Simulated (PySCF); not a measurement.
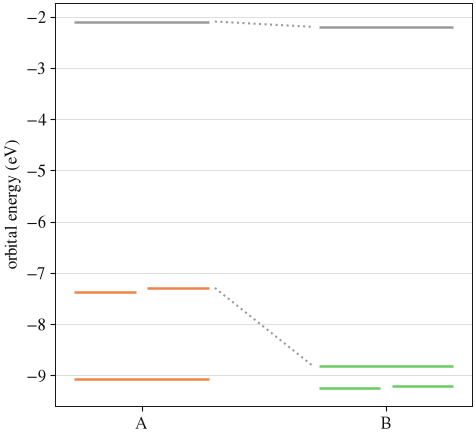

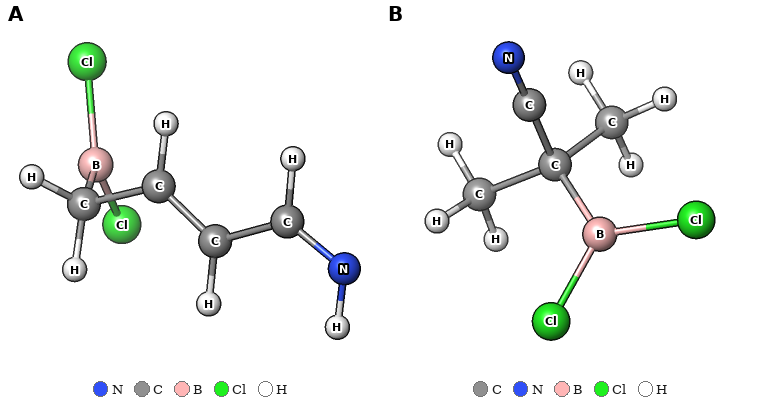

Related molecules: A is C₄H₆BCl₂N, SMILES [H]/N=C\C=C\CB(Cl)Cl; B is C₄H₆BCl₂N, SMILES CC(C)(C#N)B(Cl)Cl. Frontier orbital energies, B3LYP/def2-SVPD, PySCF, at a GFN2-xTB geometry (no frequency check); drawn are at most three filled levels and, in grey, the LUMO with any level within 0.03 eV of it; dotted lines join the HOMOs and the LUMOs.

Question: What does the change do to the frontier levels?

Answer: From A to B the HOMO falls by 1.52 eV and the LUMO falls by 0.10 eV, so the separation goes from 5.20 to 6.61 eV.

Caveats, for all or some of the runs: one conformer of a flexible molecule; the tight-binding geometry is rougher than a DFT one and adds to the error.

Run times: of two timed runs behind this (TDDFT B3LYP/def2-SVPD; inputs of 14 atoms), the shorter took 41 s of wall time and the longer 79 s, on one thread of Arm Neoverse N1 or Arm Neoverse V2. The hosts were shared with other jobs, which can slow a run.
